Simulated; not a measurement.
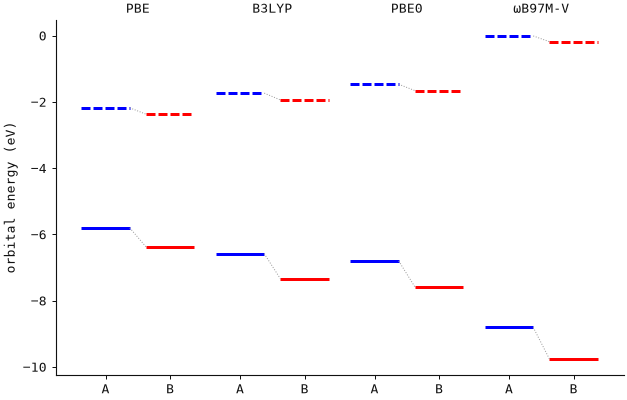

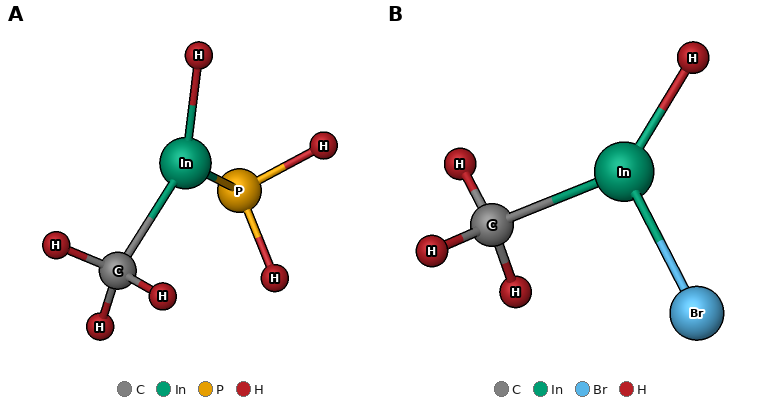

One change: A, CH₆InP (SMILES [CH3][InH][PH2]), becomes B, CH₄BrIn (SMILES [CH3][InH][Br]). PH₂ on In is replaced by Br. HOMO (solid) and LUMO (dashed) computed in def2-TZVPP at PBE0-D4/def2-TZVP geometries, both minima by their frequencies, gas phase.

**What does the change do to HOMO and LUMO?**

PBE: the HOMO falls by 0.57 eV, the LUMO falls by 0.19 eV, and the separation goes from 3.62 to 4.00 eV. B3LYP: the HOMO falls by 0.75 eV, the LUMO falls by 0.21 eV, and the separation goes from 4.85 to 5.40 eV. PBE0: the HOMO falls by 0.78 eV, the LUMO falls by 0.19 eV, and the separation goes from 5.34 to 5.92 eV. ωB97M-V: the HOMO falls by 0.95 eV, the LUMO falls by 0.17 eV, and the separation goes from 8.80 to 9.58 eV.

**Do the functionals agree on the effect?**

They agree on the direction for both levels; the HOMO shift lies between −0.95 and −0.57 eV and the LUMO shift between −0.21 and −0.17 eV, while the separations themselves differ by up to 5.6 eV between functionals.

Caveats: core potentials past krypton; spin-orbit coupling is left out, and with In it can shift these values.
